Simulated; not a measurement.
# Calculations on C2H4Si2

## 1. Relaxation

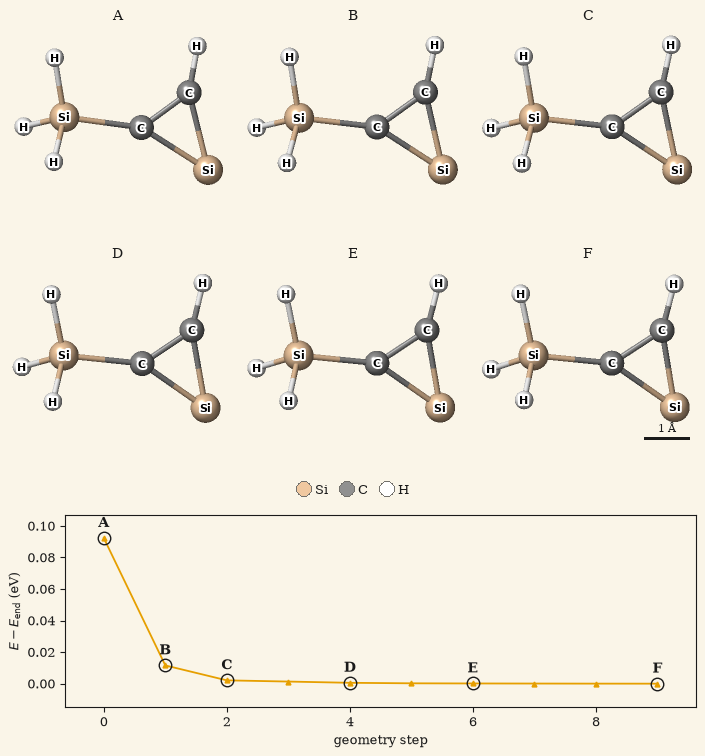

Frames of a relaxation of C2H4Si2, marked on the history of the run. Style: ball-and-stick. Shown at a tilt.

The run was meant to prepare an end point of a later path (torsion) calculation, from a guessed geometry; whether the relaxed structure still is that end point isn't judged here.

Level of theory: RKS revPBE/cc-pVDZ. Set-up: no spin polarisation; force threshold 0.015 eV/Å; at most 40 steps.

### What happens along the run?

An H atom moves most after the best rigid fit: 0.16 Å. By element the largest moves are H 0.16 Å, Si 0.10 Å, C 0.07 Å. Near-neighbour distances that change, for instance: H–Si 1.469 → 1.513 Å, C–H 1.079 → 1.105 Å, C–Si 1.918 → 1.894 Å, C–Si 1.864 → 1.886 Å. Among the angles between lasting bonds that change: Si–C–C 135.8° → 140.1°, Si–C–Si 156.8° → 152.6°. Over 9 geometry steps the energy falls by 0.092 eV. The largest force component goes from 0.84 to 0.0076 eV/Å. The forces were under the threshold at step 5 (counted from 0), but the run went on from there. The run took 29 s on 1 thread of Arm Neoverse V1 (shared host), peak memory 0.12 GiB. From step 0 to 1: an H atom moves most (0.06 Å), energy −0.081 eV. From step 1 to 2: an H atom moves most (0.03 Å), energy −0.009 eV. From step 2 to 4: an H atom moves most (0.05 Å), energy −0.002 eV. From step 4 to 6: an H atom moves most (0.04 Å), energy 0.000 eV. From step 6 to 9: an H atom moves most (0.04 Å), energy 0.000 eV.

| step | E − E(0), eV | largest force component, eV/Å |
| --- | --- | --- |
| 0 | 0.0000 | 0.8376 |
| 1 | -0.0807 | 0.2914 |
| 2 | -0.0902 | 0.0545 |
| 3 | -0.0910 | 0.0247 |
| 4 | -0.0918 | 0.0432 |
| 5 | -0.0921 | 0.0126 |
| 6 | -0.0922 | 0.0203 |
| 7 | -0.0922 | 0.0251 |
| 8 | -0.0923 | 0.0197 |
| 9 | -0.0923 | 0.0076 |

## 2. Relaxation

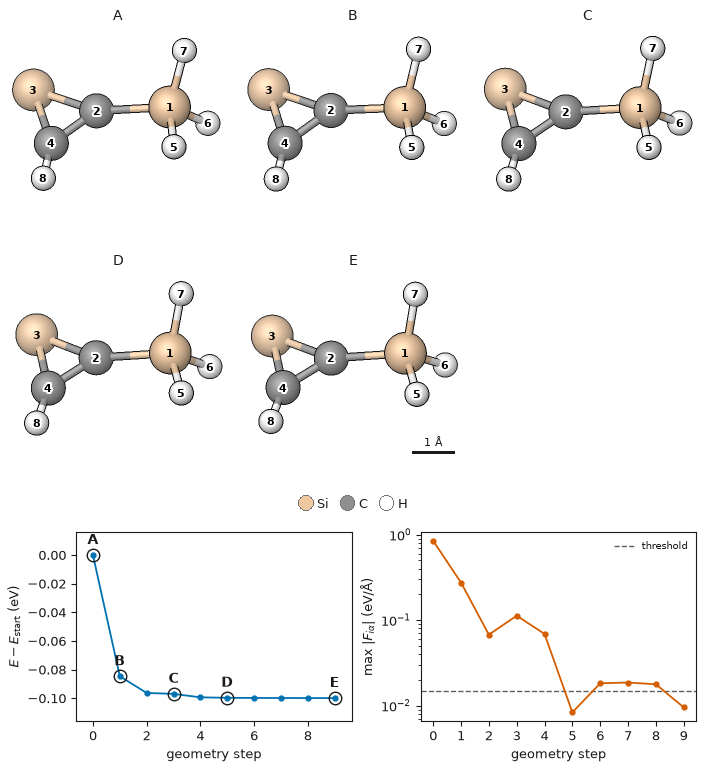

Frames of a relaxation of C$_{2}$H$_{4}$Si$_{2}$, marked on the history of the run. A ball-and-stick model, seen from a free direction.

The run was meant to prepare an end point of a later path (torsion) calculation, from a guessed geometry; whether the relaxed structure still is that end point isn't judged here.

Level of theory: RKS revPBE/cc-pVDZ. (no spin polarisation; force threshold 0.015 eV/Å; at most 40 steps)

Question: What happens along the run?

Answer: After 9 geometry steps the energy has fallen by 0.100 eV. Largest force component: 0.85 eV/Å at the start, 0.0095 eV/Å at the end. H5 moves most after the best rigid fit: 0.20 Å. By element the largest moves are H 0.20 Å, Si 0.11 Å, C 0.08 Å. Among the contacts that change: Si1–H5 1.468 → 1.513 Å, C4–H8 1.079 → 1.105 Å, C2–Si3 1.918 → 1.894 Å, Si1–C2 1.864 → 1.886 Å. Bond angles that change, for instance: C2–Si1–H5 107.7° → 112.5°, Si1–C2–C4 135.8° → 140.1°, Si1–C2–Si3 156.8° → 152.7°. From step 0 to 1: H5 moves most (0.08 Å), energy −0.085 eV. From step 1 to 3: H8 moves most (0.06 Å), energy −0.012 eV. From step 3 to 5: H atoms move most (0.06 Å), energy −0.003 eV. From step 5 to 9: H8 moves most (0.06 Å), energy 0.000 eV.

## 3. Path

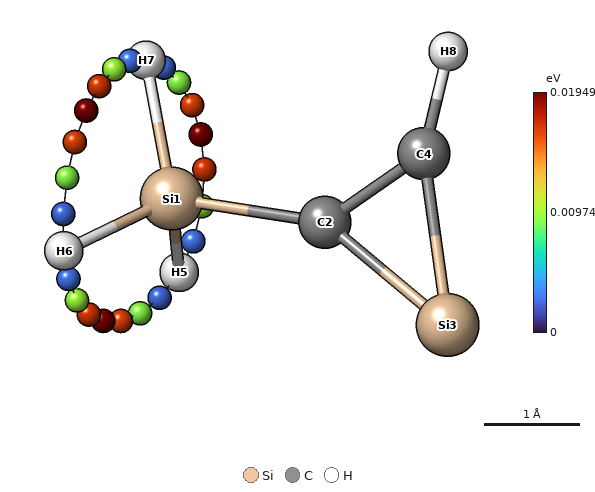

A nudged-elastic-band calculation for C$_{2}$H$_{4}$Si$_{2}$. Images are numbered from 0 (start) to 8 (end). The start is drawn whole; smaller spheres mark the moving atoms (H) in the later images, joined by lines and coloured by the energy of the image relative to the start. The picture is a ball-and-stick view, seen at a tilt.

Computed with an electronic-structure code, RKS revPBE/cc-pVDZ. Run with 7 movable images; climbing image; force threshold 0.05 eV/Å; iteration limit 60; starting path through a guess of the saddle point.

**Describe the path and its energy.**

The motion is a rotation about the Si1–C2 bond by about 120°. No bond forms or breaks between the ends. Bond angles that change up to the highest image, for instance: C2–Si1–H7 112.5° → 109.4°, C2–Si1–H6 108.6° → 111.0°. The barrier is about 0.019 eV in both directions, with image 4 at the top; the ends have the same energy. The band converged in 5 iterations. The largest component of the band force went from 2.2 to 0.018 eV/Å. The climbing image converged on the top of the path. Its vibrational analysis gives one imaginary mode (70i cm⁻¹), as a transition state must have. So low a barrier is close to what the force threshold can resolve.
